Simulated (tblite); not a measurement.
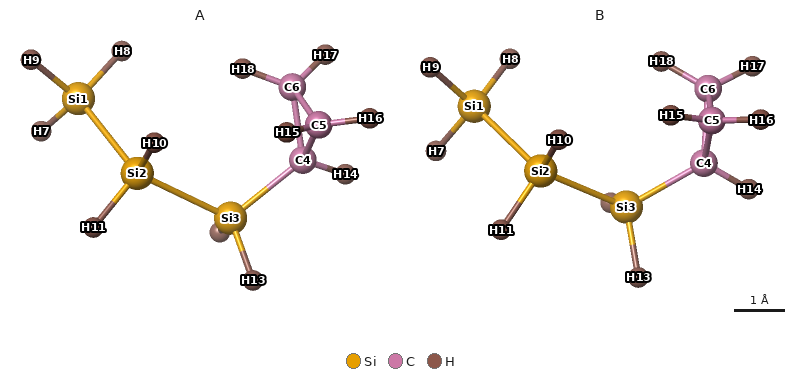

Two geometries of C3H12Si3, drawn at one scale. One is the start of a relaxation, the other its converged end. A ball-and-stick model, seen at a tilt.

Method: GFN2-xTB geometry optimisation, gas phase in tblite. 

### Which of the two is the end point?

Structure A is the relaxed one. The largest move after the best rigid fit is that of an H atom, 0.64 Å. Largest moves by element: H 0.64 Å, C 0.35 Å, Si 0.28 Å. Some distances before and after: Si–Si 2.202 → 2.320 Å, Si–Si 2.244 → 2.316 Å, C–Si 1.842 → 1.887 Å, C–H 1.122 → 1.080 Å. Among the angles between lasting bonds that change: Si–Si–H 106.0° → 111.8°, Si–Si–H 109.5° → 114.8°, C–C–H 113.2° → 118.2°. Groups turn about C–Si by about 25°. The energy falls by 38.3 kJ/mol in 102 geometry steps.

Time and hardware: the GFN2-xTB geometry optimisation behind this (18 atoms in its input) needed 0.73 s of wall time on one thread of Arm Neoverse V2, with a peak memory of 0.18 GiB. The host was shared with other jobs, which can slow a run.
